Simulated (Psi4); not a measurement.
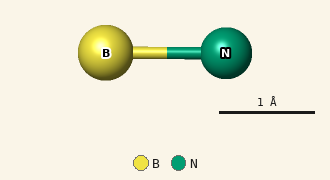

Figure 1. The input geometry (ball-and-stick view, seen at an oblique angle). Bond lengths as drawn: B–N 1.27 Å.

# Run report: BN, single-point calculation

System: BN (boron nitride), multiplicity 3.
Method: B3LYP/6-31G*, UKS (Psi4 1.11).

The geometry comes from this level: GFN2-xTB.

Input file (bn.in):
```
memory 1.6 GB

molecule {
  0 3
  B      0.000000     0.000000     0.000000
  N      0.000000     0.000000     1.268430
  symmetry c1
}

set {
  basis                6-31G*
  reference            uks
  puream               true
  scf_type             pk
  dft_radial_points    99
  dft_spherical_points 590
  maxiter              150
}

result, w = energy("b3lyp", return_wfn=True)
```

Run on 1 thread of Intel Xeon (Granite Rapids), 192 GiB of memory available, shared host.

Launch command:
```bash
psi4 bn.in bn.out -n 1
```

Output:
```
Psi4 1.11 release

   => Loading Basis Set <=

    Name: 6-31G*
    Role: ORBITAL
    Keyword: BASIS

         ---------------------------------------------------------
                                   SCF
                              UKS Reference
                        1 Threads,   1525 MiB Core
         ---------------------------------------------------------

  ==> Geometry <==

    Molecular point group: c1
    Full point group: C_inf_v

    Geometry (in Angstrom), charge = 0, multiplicity = 3:

       Center              X                  Y                   Z               Mass
    ------------   -----------------  -----------------  -----------------  -----------------
         B            0.000000000000     0.000000000000    -0.710125130466    11.009305360000
         N            0.000000000000     0.000000000000     0.558304869534    14.003074004430

  Running in c1 symmetry.

  Rotational constants: A = ************  B =      1.69995  C =      1.69995 [cm^-1]
  Rotational constants: A = ************  B =  50963.10668  C =  50963.10668 [MHz]
  Nuclear repulsion =   14.601674805428758

  Charge       = 0
  Multiplicity = 3
  Electrons    = 12
  Nalpha       = 7
  Nbeta        = 5

  ==> Algorithm <==

  SCF Algorithm Type is PK.
  DIIS enabled.
  MOM disabled.
  Fractional occupation disabled.
  Guess Type is SAD.
  Energy threshold   = 1.00e-06
  Density threshold  = 1.00e-06
  Integral threshold = 1.00e-12

  ==> Primary Basis <==

  Basis Set: 6-31G*
    Blend: 6-31G*
    Number of shells: 12
    Number of basis functions: 28
    Number of Cartesian functions: 30
    Spherical Harmonics?: true
    Max angular momentum: 2

  ==> DFT Potential <==

   => LibXC <=

    Version 7.1.2

   => Composite Functional: B3LYP <=

    B3LYP Hyb-GGA Exchange-Correlation Functional

    Deriv               =              1
    GGA                 =           TRUE
    Meta                =          FALSE

    Exchange Hybrid     =           TRUE
    MP2 Hybrid          =          FALSE

   => Exchange Functionals <=

    0.0800   Slater exchange
    0.7200         Becke 88

   => Exact (HF) Exchange <=

    0.2000               HF

   => Correlation Functionals <=

    0.1900   Vosko, Wilk & Nusair (VWN5_RPA)
    0.8100   Lee, Yang & Parr

   => LibXC Density Thresholds  <==

    XC_HYB_GGA_XC_B3LYP:  1.00E-15

   => Molecular Quadrature <=

    Radial Scheme          =       TREUTLER
    Pruning Scheme         =           NONE
    Nuclear Scheme         =       TREUTLER

    Blocking Scheme        =         OCTREE
    BS radius alpha        =              1
    Pruning alpha          =              1
    Radial Points          =             99
    Spherical Points       =            590
    Total Points           =         109779
    Total Blocks           =            900
    Max Points             =            256
    Max Functions          =             28
    Weights Tolerance      =       1.00E-15

  ==> Integral Setup <==

  Using in-core PK algorithm.
   Calculation information:
      Number of atoms:                   2
      Number of AO shells:              12
      Number of primitives:             30
      Number of atomic orbitals:        30
      Number of basis functions:        28

      Integral cutoff                 1.00e-12
      Number of threads:                 1

  Performing in-core PK
  Using 165242 doubles for integral storage.
  We computed 3081 shell quartets total.
  Whereas there are 3081 unique shell quartets.

  ==> DiskJK: Disk-Based J/K Matrices <==

    J tasked:                  Yes
    K tasked:                  Yes
    wK tasked:                  No
    Memory [MiB]:             1057
    Schwarz Cutoff:          1E-12

  Cached 100.0% of DFT collocation blocks in 0.085 [GiB].

  Minimum eigenvalue in the overlap matrix is 1.6314344779E-02.
  Reciprocal condition number of the overlap matrix is 4.9066915460E-03.
    Using symmetric orthogonalization.

  ==> Pre-Iterations <==

  SCF Guess: Superposition of Atomic Densities via on-the-fly atomic UHF (no occupation information).

   -------------------------
    Irrep   Nso     Nmo
   -------------------------
     A         28      28
   -------------------------
    Total      28      28
   -------------------------

  ==> Iterations <==

                        Total Energy        Delta E     RMS |[F,P]|

   @UKS iter SAD:   -78.86770131265634   -7.88677e+01   0.00000e+00
   @UKS iter   1:   -79.26320494198627   -3.95504e-01   1.87829e-02 DIIS/ADIIS
   @UKS iter   2:   -78.33040548949714    9.32799e-01   4.58615e-02 DIIS/ADIIS
   @UKS iter   3:   -79.40133856878764   -1.07093e+00   4.35617e-03 DIIS/ADIIS
   @UKS iter   4:   -79.40823235997291   -6.89379e-03   4.81582e-04 DIIS/ADIIS
   @UKS iter   5:   -79.40836340673076   -1.31047e-04   1.19705e-04 DIIS/ADIIS
   @UKS iter   6:   -79.40837210211720   -8.69539e-06   1.75180e-05 DIIS
   @UKS iter   7:   -79.40837248917776   -3.87061e-07   1.30973e-05 DIIS
   @UKS iter   8:   -79.40837261385336   -1.24676e-07   3.68836e-06 DIIS
   @UKS iter   9:   -79.40837263511563   -2.12623e-08   8.65763e-07 DIIS
  Energy and wave function converged.

  ==> Post-Iterations <==

   Electrons on quadrature grid:
      Nalpha   =    6.9999999944 ; deviation = -5.598e-09
      Nbeta    =    4.9999999975 ; deviation = -2.455e-09
      Ntotal   =   11.9999999919 ; deviation = -8.053e-09

   @Spin Contamination Metric:   2.429607769E-03
   @S^2 Expected:                2.000000000E+00
   @S^2 Observed:                2.002429608E+00
   @S   Expected:                1.000000000E+00
   @S   Observed:                1.000000000E+00

    Orbital Energies [Eh]
    ---------------------

    Alpha Occupied:

       1A    -14.371949     2A     -6.824946     3A     -0.853753
       4A     -0.396215     5A     -0.368160     6A     -0.324092
       7A     -0.316451

    Alpha Virtual:

       8A     -0.016260     9A      0.008502    10A      0.182837
      11A      0.384865    12A      0.396894    13A      0.399994
      14A      0.659965    15A      0.707401    16A      0.732587
      17A      0.764280    18A      1.180048    19A      1.180879
      20A      1.220127    21A      1.226792    22A      1.254086
      23A      1.778372    24A      1.778488    25A      1.897095
      26A      2.259642    27A      2.293030    28A      2.686942

    Beta Occupied:

       1A    -14.356159     2A     -6.808878     3A     -0.792428
       4A     -0.345621     5A     -0.305028

    Beta Virtual:

       6A     -0.200650     7A     -0.149845     8A      0.041706
       9A      0.065848    10A      0.209409    11A      0.411955
      12A      0.419561    13A      0.466506    14A      0.677827
      15A      0.760688    16A      0.774281    17A      0.794674
      18A      1.230474    19A      1.234520    20A      1.250873
      21A      1.305928    22A      1.318538    23A      1.829553
      24A      1.834907    25A      1.972948    26A      2.321508
      27A      2.330302    28A      2.722280

    Final Occupation by Irrep:
              A
    DOCC [     5 ]
    SOCC [     2 ]
    NA   [     7 ]
    NB   [     5 ]

  @UKS Final Energy:   -79.40837263511563

   => Energetics <=

    Nuclear Repulsion Energy =             14.6016748054287575
    One-Electron Energy =                -135.6214513174215881
    Two-Electron Energy =                  50.4031351101475593
    DFT Exchange-Correlation Energy =      -8.7917312332703546
    Empirical Dispersion Energy =           0.0000000000000000
    VV10 Nonlocal Energy =                  0.0000000000000000
    Total Energy =                        -79.4083726351156258

  UHF NO Occupations:
  HONO-2 :    5  A 1.9994890
  HONO-1 :    6  A 1.0000000
  HONO-0 :    7  A 1.0000000
  LUNO+0 :    8  A 0.0005110
  LUNO+1 :    9  A 0.0003655
  LUNO+2 :   10  A 0.0003383
  LUNO+3 :   11  A 0.0000002

Computation Completed

Properties will be evaluated at   0.000000,   0.000000,   0.000000 [a0]

Properties computed using the SCF density matrix

 Multipole Moments:

 ------------------------------------------------------------------------------------
     Multipole            Electronic (a.u.)      Nuclear  (a.u.)        Total (a.u.)
 ------------------------------------------------------------------------------------

 L = 1.  Multiply by 2.5417464519 to convert [e a0] to [Debye]
 Dipole X            :          0.0000000            0.0000000            0.0000000
 Dipole Y            :         -0.0000000            0.0000000           -0.0000000
 Dipole Z            :         -1.4155146            0.6755930           -0.7399216
 Magnitude           :                                                    0.7399216

 ------------------------------------------------------------------------------------

	total time  =          1 seconds =       0.02 minutes

    Psi4 run time: 0:00:01.72
```

Key numbers:

```tsv
quantity	value
outcome	converged
total energy	−79.408373 hartree
basis functions	28
⟨S²⟩	2.002
dipole moment	1.88 D
wall time	2.5 s
peak memory	0.29 GiB
```
